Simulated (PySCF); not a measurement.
# C5H10O: excited-state calculation

C5H10O (3-pentanone), SMILES CCC(=O)CC, computed with TDDFT PBE0/def2-SVPD, vertical, IEF-PCM water (non-equilibrium linear response), core orbitals frozen in the response (PySCF 2.14.0).

The geometry comes from this level: GFN2-xTB.

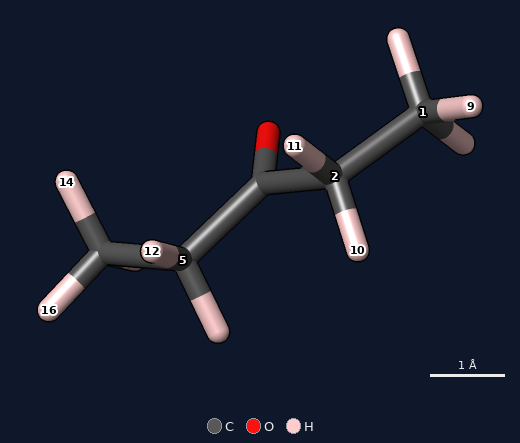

**Figure 1.** The structure as given in the input (stick view, seen at a tilt; atoms are numbered from 1 in the order of the input).

Results in brief

- outcome: converged
- total energy: −271.286663 hartree
- HOMO: −7.33 eV
- LUMO: −0.34 eV
- dipole moment: 4.02 D
- mean polarisability: 84.67 a.u.
- lowest excitation: 4.69 eV
- hardware: 1 CPU thread, shared host
- wall time: 27 s
- peak memory: 0.97 GiB

Input
```
{"job": {"xc": "PBE0", "basis": "def2-SVPD", "nstates": 6, "ntriplets": 0, "solvent": "water", "kind": "uv"}, "charge": 0, "multiplicity": 1}
C     -2.514735     0.357523    -0.305633
C     -1.237385    -0.438344    -0.538476
C     -0.005261     0.288007    -0.031743
O     -0.024889     1.433847     0.334434
C      1.253730    -0.559009    -0.027577
C      2.503146     0.263162     0.259124
H     -2.437809     1.332417    -0.779772
H     -2.672428     0.513066     0.758643
H     -3.373577    -0.168356    -0.715200
H     -1.295217    -1.415877    -0.055008
H     -1.095497    -0.613190    -1.608641
H      1.337976    -1.071686    -0.988173
H      1.127071    -1.327104     0.740504
H      2.648363     1.010312    -0.517022
H      2.398121     0.781304     1.208678
H      3.381317    -0.376373     0.300255
```

The first line tells a small driver script what to run in PySCF; the rest is the geometry in Å.

Launched with:
```bash
OMP_NUM_THREADS=1 python <driver script> task.json out
```

What the program printed
```
coarse grid: 12720 points
cycle   1  E = -271.1225547986  dE =  5.319e-01  |g| = 7.441e-01  |ddm| = 5.361e+00
cycle   2  E = -270.8804939357  dE =  2.421e-01  |g| = 1.350e+00  |ddm| = 2.419e+00
cycle   3  E = -271.2345754374  dE = -3.541e-01  |g| = 1.464e-01  |ddm| = 1.860e+00
cycle   4  E = -271.2395279039  dE = -4.952e-03  |g| = 3.615e-02  |ddm| = 2.296e-01
cycle   5  E = -271.2398310219  dE = -3.031e-04  |g| = 5.484e-03  |ddm| = 6.802e-02
cycle   6  E = -271.2398374321  dE = -6.410e-06  |g| = 1.943e-03  |ddm| = 1.327e-02
final grid: 120968 points
cycle   7  E = -271.2866292227  dE = -2.383e-05  |g| = 1.264e-02  |ddm| = 1.295e-01
cycle   8  E = -271.2865716043  dE =  5.762e-05  |g| = 2.146e-02  |ddm| = 4.341e-02
cycle   9  E = -271.2866620054  dE = -9.040e-05  |g| = 2.370e-03  |ddm| = 2.690e-02
cycle  10  E = -271.2866632344  dE = -1.229e-06  |g| = 9.089e-05  |ddm| = 2.780e-03
cycle  11  E = -271.2866632362  dE = -1.816e-09  |g| = 4.789e-05  |ddm| = 3.397e-04
cycle  12  E = -271.2866632368  dE = -5.731e-10  |g| = 1.085e-05  |ddm| = 1.053e-04
```

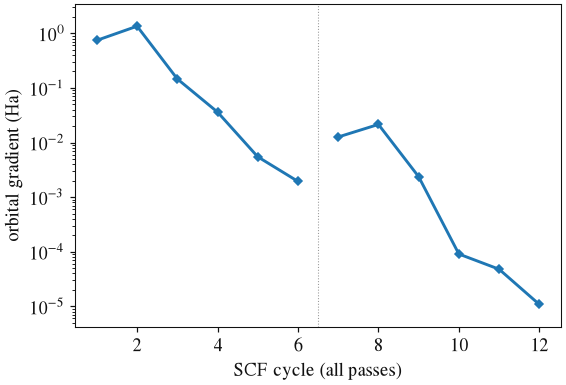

**Figure 2.** Convergence of the self-consistent field: orbital gradient against the SCF cycle. The dotted line marks the change from a coarse to the final integration grid. The first 6 cycles use a coarse grid, the final grid takes over at cycle 7, and the field converges after 12 cycles in all.

```
converged SCF energy = -271.2866632368

Static polarisability (au): isotropic 84.669, principal 72.805 90.026 91.176

Singlet excitations
state   eV       nm        f      main configurations
  1   4.6905    264.3   0.00002   H->L 0.98
  2   6.8718    180.4   0.01422   H->L+1 0.98
  3   7.7618    159.7   0.00049   H->L+3 0.95
  4   7.8038    158.9   0.00408   H->L+2 0.94
  5   7.8936    157.1   0.00157   H-3->L 0.83, H-2->L 0.10
  6   7.9723    155.5   0.06801   H-1->L 0.95
```

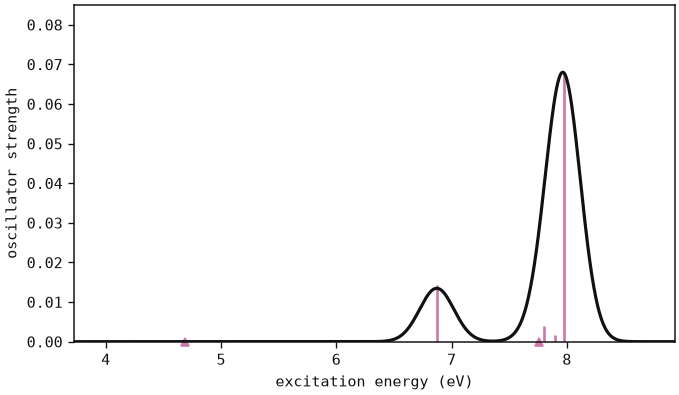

**Figure 3.** Computed excitations as sticks (degenerate states added up, dark ones marked on the axis), with a Gaussian envelope of 0.35 eV full width at half maximum, scaled to the tallest. Of the 6 states the lowest lies at 4.69 eV (f = 0.000); the strongest line is at 7.97 eV, or 156 nm (f = 0.068).

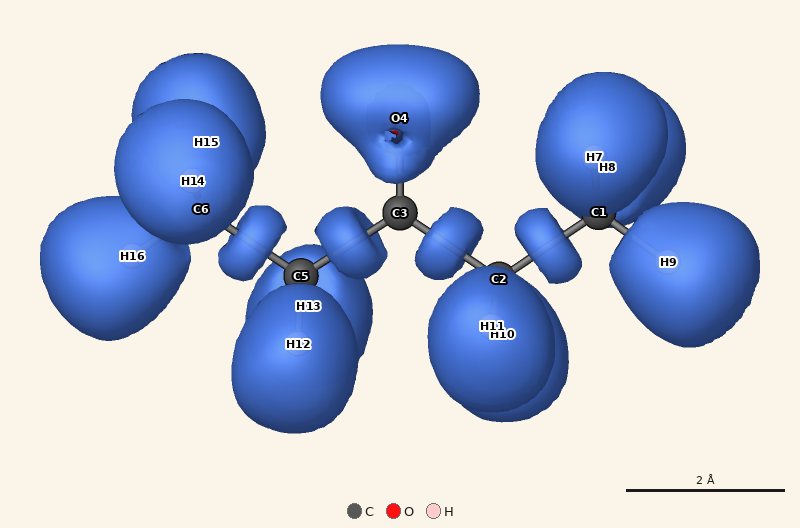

**Figure 4.** Isosurface of the electron localisation function at 0.75 (blue), seen face on. Only the valence region is drawn (cores and ρ < 0.01 e/Å³ removed). Values along some short contacts: C–O (1.20 Å): the ELF peaks at about 0.90 between the atoms; a double or triple bond.

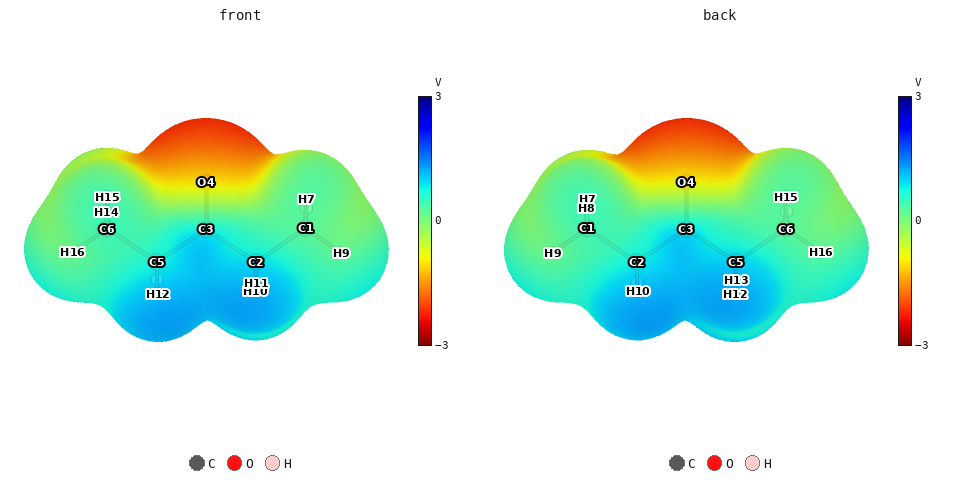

**Figure 5.** The electrostatic potential painted on the density surface at 0.002 e/bohr³, seen face on and from behind; the colour scale runs from red (negative) to blue (positive). Its dipole moment is 4.02 D.

Hardware: one thread of Intel Xeon Platinum 8488C. The machine was shared with other jobs.
